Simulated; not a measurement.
CHBr₃ (SMILES Br[CH-][Br+]Br)

| atom | x (Å) | y (Å) | z (Å) |
| --- | --- | --- | --- |
| C | -0.7961 | 1.0381 | -0.8506 |
| Br | 2.0923 | -1.3156 | 0.7669 |
| Br | 0.8805 | 0.8722 | -0.2225 |
| Br | -2.2849 | 1.2328 | 0.2449 |
| H | -1.0071 | 0.6337 | -1.8544 |

Geometry: PBE-D3(BJ)/def2-SVP.

Level of theory: unnamed code, isolated molecule in a Gaussian basis; Kohn-Sham density functional theory, functional PBE0.

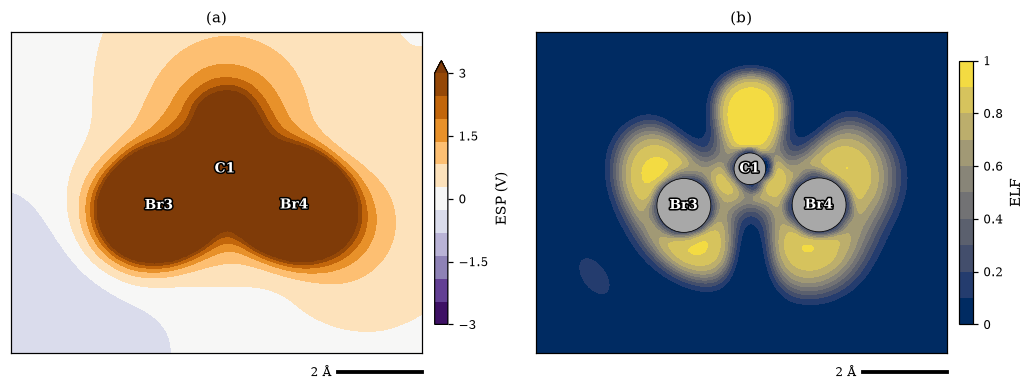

Figure 1. (a) molecular electrostatic potential; (b) electron localisation function on the plane of atoms Br3, C1 and Br4. Grey discs cover the atomic cores in the ELF map.

Read the bonding off the picture.

The section cuts through C and Br sites.
C–Br (1.80 Å): the ELF peaks at about 0.85 between the atoms: localised, covalent bonding.
C–Br (1.86 Å): the ELF peaks at about 0.85 between the atoms; localised, covalent bonding.
The ELF also peaks beside Br3 and Br4, away from the bonds: lone-pair regions.
Outside the dense part of the molecule the potential is most negative (−0.7 V) near Br2, which lies off the plane.

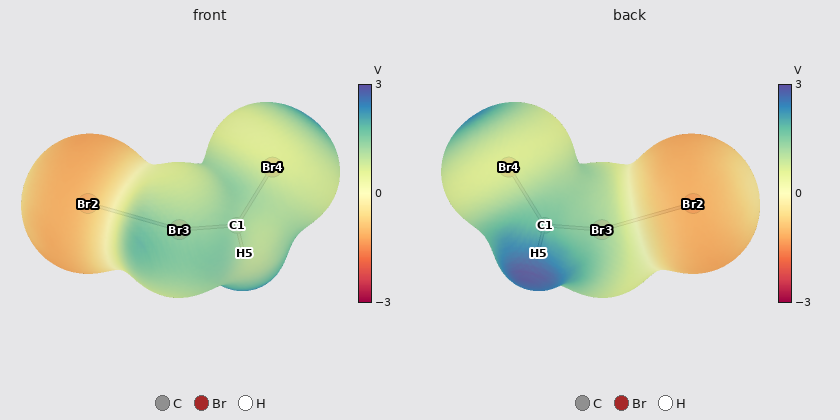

Figure 2. The molecular electrostatic potential painted on the density surface at 0.004 e/bohr³, seen at a tilt and from behind; red is negative and blue positive.

Where is the surface potential most negative and most positive?

The most negative region (about −1.2 V) lies over Br2, the most positive (about +2.9 V) over H5. Br4 shows a σ-hole: about +2.3 V at the tip opposite its bond, against about +0.6 V on its flanks.

How polar is the molecule by this calculation?

Its dipole moment is 5.19 D.

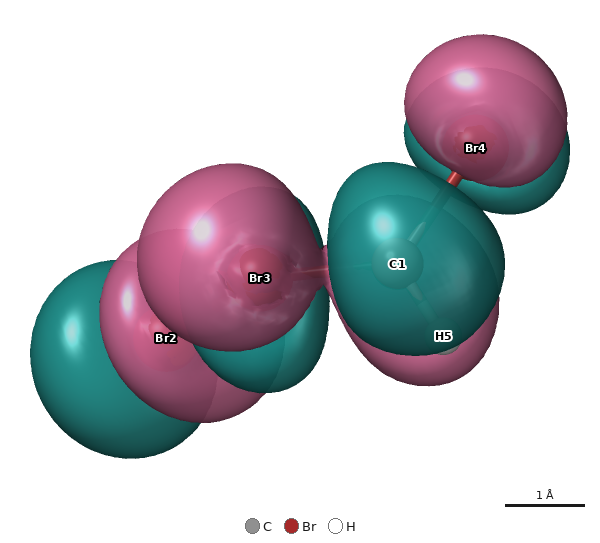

Figure 3. One frontier orbital at ±0.06 Å⁻³ᐟ² (teal and pink are the two phases), seen at a tilt.

Which orbital is it: HOMO or LUMO?

The LUMO, at −4.13 eV. It lies mainly on C1 (30 %), Br3 (30 %), Br2 (25 %) and Br4 (10 %).

The run behind this (5 atoms in its input) took 8.4 s of wall time on 2 threads of Intel Xeon Platinum 8488C (Sapphire Rapids). Launch command: `dft run input.yaml --threads 2 --pin off --max-ram 4350MiB --events-out events.jsonl --progress --plain --runs-dir runs`. The host was shared, and the program was a development build.
